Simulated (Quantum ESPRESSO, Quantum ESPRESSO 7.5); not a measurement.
## bismuthene, 1 layer, stepped through the field along the normal

What law, if any, do the results for bismuthene, 1 layer follow against the field along the normal?

Program: Quantum ESPRESSO 7.5. Level of theory: plane-wave DFT, PBE, GBRV ultrasoft pseudopotentials (geometry by pw.x at PBE-D3(BJ), GBRV ultrasoft). Results are calculated unless marked as measured.

**1. The structure**

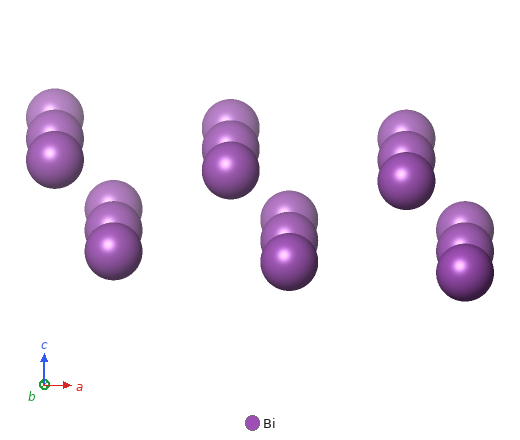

The starting structure, seen nearly edge on (bismuth purple). 3×3×1 cells are drawn.

The cell holds 2 atoms: 2 Bi. Cell: a = 4.340 Å, b = 4.340 Å, c = 18.740 Å, α = 90.0°, β = 90.0°, γ = 120.0°. It derives from Bi. Vacuum lies along c.

Set-up: Cell and atoms are relaxed without a field with a D3(BJ) correction and then held. Sawtooth field with dipole correction, 17 Å of vacuum in the starting cell, Fermi-Dirac smearing of 0.002 Ry; bands along a path at each field.

Members -0.05, 0.1, -0.1, 0.2, -0.2, 0.3 and -0.3 took the same steps and show in the table alone.

**2. Variable-cell relaxation of the reference**

What the set-up leaves free in this member is relaxed.

ref.relax.in

```
&control
  prefix = 'ref.relax'
  outdir = './out'
  pseudo_dir = './pseudo'
  nstep = 80
  forc_conv_thr = 0.0004
  calculation = 'vc-relax'
  etot_conv_thr = 1e-06
/
&system
  ibrav = 0
  nat = 2
  ntyp = 1
  ecutwfc = 50
  ecutrho = 250
  vdw_corr = 'grimme-d3'
  dftd3_version = 4
  occupations = 'smearing'
  smearing = 'fd'
  degauss = 0.004
/
&electrons
  conv_thr = 1e-09
  mixing_beta = 0.4
  electron_maxstep = 120
  mixing_mode = 'plain'
/
&ions
/
&cell
  cell_dofree = '2Dxy'
  press_conv_thr = 0.3
/
ATOMIC_SPECIES
  Bi  208.9804  bi_pbe_v1.uspp.F.UPF
CELL_PARAMETERS angstrom
  4.34000000000000 0.00000000000000 0.00000000000000
  -2.17000000000000 3.75855025242446 0.00000000000000
  0.00000000000000 0.00000000000000 18.74000000000000
ATOMIC_POSITIONS crystal
  Bi  0.666666666700 0.333333333300 0.453575240128
  Bi  0.333333333300 0.666666666700 0.546424759872
K_POINTS automatic
  6 6 1 0 0 0
```

Run with:

```
$ OMP_NUM_THREADS=1 mpirun -n 4 pw.x -nk 2 -in ref.relax.in > ref.relax.out
```

The log of the run:

```text
Program PWSCF v.7.5 starts
[citation notice left out]

     Parallel version (MPI & OpenMP), running on       4 processor cores
     Number of MPI processes:                 4
     Threads/MPI process:                     1

     MPI processes distributed on     1 nodes
[...]
Current dimensions of program PWSCF are:
     Max number of different atomic species (ntypx) = 10
     Max number of k-points (npk) =  40000
     Max angular momentum in pseudopotentials (lmaxx) =  4
     Message from routine setup:
     using ibrav=0 with symmetry is DISCOURAGED, use correct ibrav instead

     K-points division:     npool     =       2
     R & G space division:  proc/nbgrp/npool/nimage =       2
     Subspace diagonalization in iterative solution of the eigenvalue problem:
     a serial algorithm will be used

     Parallelization info
     --------------------
     sticks:   dense  smooth     PW     G-vecs:    dense   smooth      PW
     Min         579     462    132                68867    49238    7569
     Max         580     463    133                68886    49249    7576
     Sum        1159     925    265               137753    98487   15145

     Using Slab Decomposition

     bravais-lattice index     =            0
     lattice parameter (alat)  =       8.2014  a.u.
     unit-cell volume          =    2062.8910 (a.u.)^3
     number of atoms/cell      =            2
     number of atomic types    =            1
     number of electrons       =        30.00
     number of Kohn-Sham states=           19
     kinetic-energy cutoff     =      50.0000  Ry
     charge density cutoff     =     250.0000  Ry
     scf convergence threshold =      1.0E-09
     mixing beta               =       0.4000
     number of iterations used =            8  plain     mixing
     energy convergence thresh.=      1.0E-06
     force convergence thresh. =      4.0E-04
     press convergence thresh. =      3.0E-01
     Exchange-correlation= SLA  PW   PBE  PBE
                           (   1   4   3   4   0   0   0)
     nstep                     =           80

     celldm(1)=   8.201411  celldm(2)=   0.000000  celldm(3)=   0.000000
     celldm(4)=   0.000000  celldm(5)=   0.000000  celldm(6)=   0.000000

     crystal axes: (cart. coord. in units of alat)
               a(1) = (   1.000000   0.000000   0.000000 )
               a(2) = (  -0.500000   0.866025   0.000000 )
               a(3) = (   0.000000   0.000000   4.317972 )

     reciprocal axes: (cart. coord. in units 2 pi/alat)
               b(1) = (  1.000000  0.577350 -0.000000 )
               b(2) = (  0.000000  1.154701  0.000000 )
               b(3) = (  0.000000 -0.000000  0.231590 )

     PseudoPot. # 1 for Bi read from file:
     ./pseudo/bi_pbe_v1.uspp.F.UPF
     Pseudo is Ultrasoft + core correction, Zval = 15.0
     Generated by new atomic code, or converted to UPF format
     Using radial grid of  899 points,  6 beta functions with:
                l(1) =   0
                l(2) =   0
                l(3) =   1
                l(4) =   1
                l(5) =   2
                l(6) =   2
     Q(r) pseudized with  6 coefficients,  rinner =    1.000   1.000   1.000
                                                       1.000   1.000

     atomic species   valence    mass     pseudopotential
     Bi               15.00   208.98040     Bi( 1.00)

     12 Sym. Ops., with inversion, found

   Cartesian axes

     site n.     atom                  positions (alat units)
         1        Bi     tau(   1) = (   0.5000000   0.2886751   1.9585253  )
         2        Bi     tau(   2) = (  -0.0000000   0.5773503   2.3594470  )

     --------------------------------------------
     DFT-D3 Dispersion Correction (3-body terms):
     --------------------------------------------
       Reference C6 values for interpolation:

         atom   Coordination number   C6
         Bi         0.000          1235.06
         Bi         0.982          1188.09
         Bi         1.966          1132.10
         Bi         2.950          1067.76

       Values used:

         atom   Coordination number  R0_AB[au]  C6      C8
         Bi         3.290            3.890   1067.85 147328.28
         Bi         3.290            3.890   1067.85 147328.28

         Molecular C6 ( Ry / a.u.^6 ) =      4271.41

     number of k points=     7  Fermi-Dirac smearing, width (Ry)=  0.0040
                       cart. coord. in units 2pi/alat
        k(    1) = (   0.0000000   0.0000000   0.0000000), wk =   0.0555556
        k(    2) = (   0.0000000   0.1924501   0.0000000), wk =   0.3333333
        k(    3) = (   0.0000000   0.3849002   0.0000000), wk =   0.3333333
        k(    4) = (   0.0000000  -0.5773503   0.0000000), wk =   0.1666667
        k(    5) = (   0.1666667   0.2886751   0.0000000), wk =   0.3333333
        k(    6) = (   0.1666667   0.4811252   0.0000000), wk =   0.6666667
        k(    7) = (   0.3333333   0.5773503   0.0000000), wk =   0.1111111

     Dense  grid:   137753 G-vectors     FFT dimensions: (  45,  45, 180)

     Smooth grid:    98487 G-vectors     FFT dimensions: (  40,  40, 160)

     Estimated max dynamical RAM per process >     161.76 MB

     Estimated total dynamical RAM >     613.39 MB

     Check: negative core charge=   -0.000002

     Initial potential from superposition of free atoms

     starting charge      27.9999, renormalised to      30.0000

     negative rho (up, down):  8.702E-02 0.000E+00
     Starting wfcs are   18 randomized atomic wfcs +    1 random wfcs

     total cpu time spent up to now is        0.7 secs

     per-process dynamical memory:    58.2 Mb

     Self-consistent Calculation

     iteration #  1     ecut=    50.00 Ry     beta= 0.40
     Davidson diagonalization with overlap
     ethr =  1.00E-02,  avg # of iterations =  8.7

     negative rho (up, down):  8.137E-02 0.000E+00

     total cpu time spent up to now is        1.8 secs

     total energy              =    -370.42867603 Ry
     estimated scf accuracy    <       1.46523756 Ry

     iteration #  2     ecut=    50.00 Ry     beta= 0.40
[...]
negative rho (up, down):  8.217E-02 0.000E+00

[...]
total energy              =    -370.52890096 Ry
     estimated scf accuracy    <       0.13107715 Ry

     iteration #  3     ecut=    50.00 Ry     beta= 0.40
[...]
negative rho (up, down):  8.351E-02 0.000E+00

[...]
total energy              =    -370.56055700 Ry
     estimated scf accuracy    <       0.00597827 Ry

[...]
number of bfgs steps    =   2

     enthalpy           old  =    -370.5622013548 Ry
     enthalpy           new  =    -370.5622705579 Ry

     CASE: enthalpy          _new < enthalpy          _old

     new trust radius        =       0.0093614375 bohr
     new conv_thr            =            3.7E-11 Ry

     new unit-cell volume =   2054.27227 a.u.^3 (   304.41174 Ang^3 )
     density =      2.27994 g/cm^3

CELL_PARAMETERS (angstrom)
   4.330924298  -0.000000000   0.000000000
  -2.165462149   3.750690464   0.000000000
   0.000000000   0.000000000  18.740000000

ATOMIC_POSITIONS (crystal)
Bi               0.6666666667        0.3333333333        0.4541106412
Bi               0.3333333333        0.6666666667        0.5458893588

[...]
NEW-OLD atomic charge density approx. for the potential
     New effective cutoffs (rho, wfc):  250.89   50.21

     Check: negative core charge=   -0.000002

     negative rho (up, down):  8.848E-02 0.000E+00

     total cpu time spent up to now is       30.8 secs

     per-process dynamical memory:    65.8 Mb

[...]
!    total energy              =    -370.56231995 Ry
[...]
Total force =     0.001783     Total SCF correction =     0.000001
[...]
number of bfgs steps    =   3
[...]
new trust radius        =       0.0074154586 bohr
[...]
!    total energy              =    -370.56234122 Ry
[...]
Total force =     0.003386     Total SCF correction =     0.000021
[...]
number of bfgs steps    =   4
[...]
new trust radius        =       0.0081570044 bohr
[...]
!    total energy              =    -370.56236570 Ry
[...]
Total force =     0.004174     Total SCF correction =     0.000003
[...]
number of bfgs steps    =   5
[...]
new trust radius        =       0.0122355066 bohr
[...]
!    total energy              =    -370.56240323 Ry
[...]
Total force =     0.004667     Total SCF correction =     0.000043
[...]
number of bfgs steps    =   6
[...]
new trust radius        =       0.0183532600 bohr
[...]
!    total energy              =    -370.56245546 Ry
[...]
Total force =     0.004417     Total SCF correction =     0.000054
[...]
number of bfgs steps    =   7
[...]
new trust radius        =       0.0275298899 bohr
[...]
!    total energy              =    -370.56250938 Ry
[...]
Total force =     0.003121     Total SCF correction =     0.000007
[...]
number of bfgs steps    =   8
[...]
new trust radius        =       0.0129630943 bohr
[...]
!    total energy              =    -370.56252451 Ry
[...]
Total force =     0.001271     Total SCF correction =     0.000003
[...]
number of bfgs steps    =   9
[...]
new trust radius        =       0.0018562757 bohr
[...]
!    total energy              =    -370.56252687 Ry
[...]
Total force =     0.000378     Total SCF correction =     0.000001
[...]
number of bfgs steps    =  10
[...]
new trust radius        =       0.0021297139 bohr
[...]
!    total energy              =    -370.56252728 Ry
[...]
Total force =     0.000002     Total SCF correction =     0.000006
[...]
Self-consistent Calculation

     iteration #  1     ecut=    50.00 Ry     beta= 0.40
     Davidson diagonalization with overlap
     c_bands:  2 eigenvalues not converged
     c_bands:  2 eigenvalues not converged
     c_bands:  2 eigenvalues not converged
     c_bands:  1 eigenvalues not converged
     ethr =  1.00E-06,  avg # of iterations = 20.0

     negative rho (up, down):  8.096E-02 0.000E+00

     total cpu time spent up to now is      106.4 secs

     total energy              =    -370.34878452 Ry
     estimated scf accuracy    <       1.62450708 Ry

[...]
iteration # 14     ecut=    50.00 Ry     beta= 0.40
[...]
negative rho (up, down):  8.500E-02 0.000E+00

[...]
End of self-consistent calculation

          k = 0.0000 0.0000 0.0000 ( 11989 PWs)   bands (ev):

   -23.5074 -23.5074 -23.3747 -23.3747 -23.3556 -23.1939 -23.1939 -23.1760
   -23.0766 -23.0766 -13.3213  -9.3375  -1.7447  -0.7986  -0.7986  -0.2377
     1.7580   2.5990   2.7913

          k = 0.0000 0.1947 0.0000 ( 11998 PWs)   bands (ev):

   -23.5036 -23.4847 -23.3753 -23.3599 -23.3443 -23.2035 -23.1977 -23.1796
   -23.1068 -23.0781 -13.0681  -9.4325  -2.5758  -1.6892  -1.3115   0.4208
     1.6398   2.1428   2.9391

          k = 0.0000 0.3893 0.0000 ( 12068 PWs)   bands (ev):

   -23.4961 -23.4241 -23.3796 -23.3216 -23.3086 -23.2312 -23.2201 -23.1914
   -23.1729 -23.0812 -12.3785  -9.8870  -3.7930  -2.1036  -2.0076   0.0830
     1.8179   2.3770   3.7427

          k =-0.0000-0.5840 0.0000 ( 12070 PWs)   bands (ev):

   -23.4923 -23.3893 -23.3616 -23.2782 -23.2692 -23.2688 -23.2549 -23.2487
   -23.1774 -23.0827 -11.7633 -10.4429  -4.0294  -2.6131  -2.2788   0.5329
     1.2588   2.3629   3.9191

          k = 0.1686 0.2920 0.0000 ( 12039 PWs)   bands (ev):

   -23.4980 -23.4422 -23.3671 -23.3543 -23.3105 -23.2291 -23.2001 -23.1870
   -23.1580 -23.0820 -12.5903  -9.7138  -3.3424  -2.6450  -1.7008   0.8575
     1.4634   2.2763   3.6328

          k = 0.1686 0.4866 0.0000 ( 12043 PWs)   bands (ev):

   -23.4924 -23.3772 -23.3621 -23.3218 -23.2737 -23.2620 -23.2396 -23.2204
   -23.1874 -23.0868 -11.8052 -10.3669  -3.8780  -3.0906  -2.3319   0.9322
     1.5111   2.0696   4.4038

[...]
the Fermi energy is    -0.4996 ev

!    total energy              =    -370.56254548 Ry
     estimated scf accuracy    <          2.8E-12 Ry
     smearing contrib. (-TS)   =      -0.00002262 Ry
     internal energy E=F+TS    =    -370.56252286 Ry

     The total energy is F=E-TS. E is the sum of the following terms:
     one-electron contribution =    -888.84954613 Ry
     hartree contribution      =     451.16005726 Ry
     xc contribution           =    -129.19958525 Ry
     ewald contribution        =     196.35951227 Ry
     DFT-D3 Dispersion         =      -0.03296100 Ry

     convergence has been achieved in  14 iterations

     negative rho (up, down):  8.500E-02 0.000E+00

     Forces acting on atoms (cartesian axes, Ry/au):

     atom    1 type  1   force =     0.00000000    0.00000000   -0.00001281
     atom    2 type  1   force =    -0.00000000   -0.00000000    0.00001281

     Total force =     0.000018     Total SCF correction =     0.000011
     SCF correction compared to forces is large: reduce conv_thr to get better values

     Computing stress (Cartesian axis) and pressure

     negative rho (up, down):  8.500E-02 0.000E+00
          total   stress  (Ry/bohr**3)                   (kbar)     P=        0.03
   0.00000027   0.00000000   0.00000000            0.04        0.00        0.00
   0.00000000   0.00000027   0.00000000            0.00        0.04        0.00
   0.00000000   0.00000000   0.00000004            0.00        0.00        0.01

[...]
=------------------------------------------------------------------------------=
   JOB DONE.
=------------------------------------------------------------------------------=
```

Elapsed: 2 min, on 4 MPI ranks of Arm Neoverse V2, shared host; peak memory 0.77 GiB; 8 min of CPU time.

Step by step:

| step | energy less that of the first step (eV) | largest force (eV/Å) | volume (Å³) |
| --- | --- | --- | --- |
| 1 | 0.0000 | 0.1459 | 305.69 |
| 2 | -0.0011 | 0.0941 | 305.43 |
| 3 | -0.0021 | 0.0379 | 305.04 |
| 4 | -0.0027 | 0.0324 | 304.41 |
| 5 | -0.0030 | 0.0616 | 303.91 |
| 6 | -0.0034 | 0.0759 | 303.37 |
| 7 | -0.0039 | 0.0848 | 302.55 |
| 8 | -0.0046 | 0.0803 | 301.32 |
| 9 | -0.0053 | 0.0567 | 299.48 |
| 10 | -0.0055 | 0.0231 | 298.62 |
| 11 | -0.0055 | 0.0069 | 298.65 |
| 12 | -0.0056 | 0.0000 | 298.80 |
| 13 | -0.0058 | 0.0003 | 298.80 |

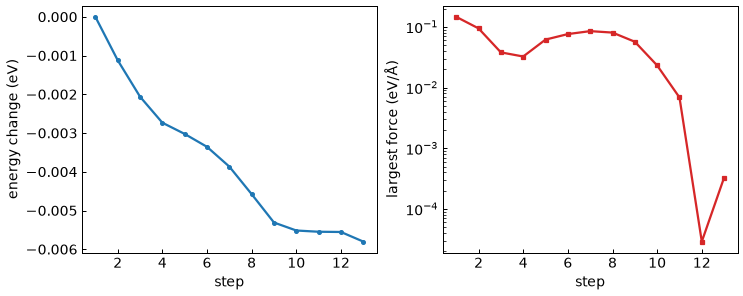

Energy and largest force along the relaxation.

| cell as run | before | after | change |
| --- | --- | --- | --- |
| a (Å) | 4.340 | 4.291 | -1.1 % |
| b (Å) | 4.340 | 4.291 | -1.1 % |

The relaxed structure:

```cif
data_structure
_symmetry_space_group_name_H-M 'P 1'
_symmetry_Int_Tables_number 1
_cell_length_a 4.2908
_cell_length_b 4.2908
_cell_length_c 18.7400
_cell_angle_alpha 90.000
_cell_angle_beta 90.000
_cell_angle_gamma 120.000
_cell_volume 298.80
loop_
_atom_site_label
_atom_site_type_symbol
_atom_site_fract_x
_atom_site_fract_y
_atom_site_fract_z
_atom_site_occupancy
Bi1 Bi 0.66667 0.33333 0.45358 1
Bi2 Bi 0.33333 0.66667 0.54642 1
```

 The last row is no step: it is a fresh SCF in the final cell with a new plane-wave basis, -0 meV from the row before.

Numbers from this step:

- free energy: -5041.7603 eV
- energy at zero smearing: -5041.7601 eV
- Fermi energy: -0.4996 eV

[end of part 1 of 4]

[Logs are printed without paths, hosts, clocks, repeated set-up lines and the standing remarks that a program may print on its own settings, such as how far it seeks lower states.]

[Hosts, paths, dates, database ids (printed as entryN), source tags and the programs' standing remarks are cut or masked in the printed files.]

[Maps of the electrostatic potential energy from the unnamed code leave out the sawtooth potential of an applied field or a dipole correction, so their vacuum need not be flat; planar profiles and work functions include it.]
